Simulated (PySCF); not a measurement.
```xyz
3
charge 0, multiplicity 1
B    -1.9418   -0.0630   -0.8069
O    -1.7283   -0.7741   -1.7573
F    -2.1686    0.6930    0.2035
```

What structure does this define?

The molecule is BOF. This geometry has C∞v symmetry. All atoms lie on one line. Coordination: 1 B linear.

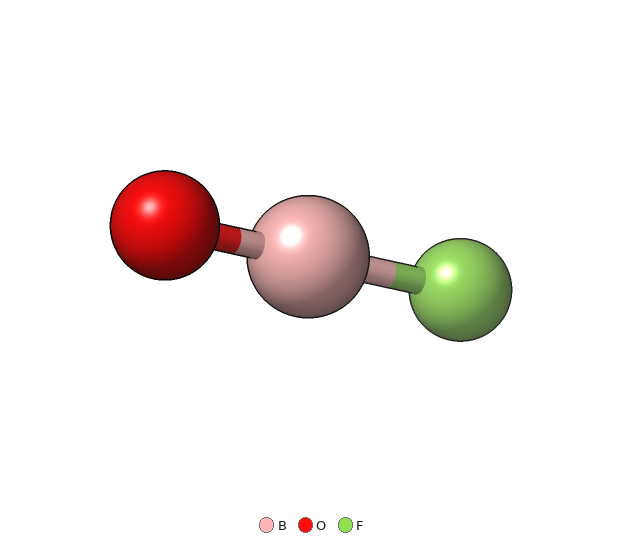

Simulated data, not a measurement (program: PySCF).

The PBE0-D4/def2-TZVP vibrational analysis behind this (3 atoms in its input) needed 16 s of wall time on 4 threads of Arm Neoverse V2. The host was shared, so the time is rough.
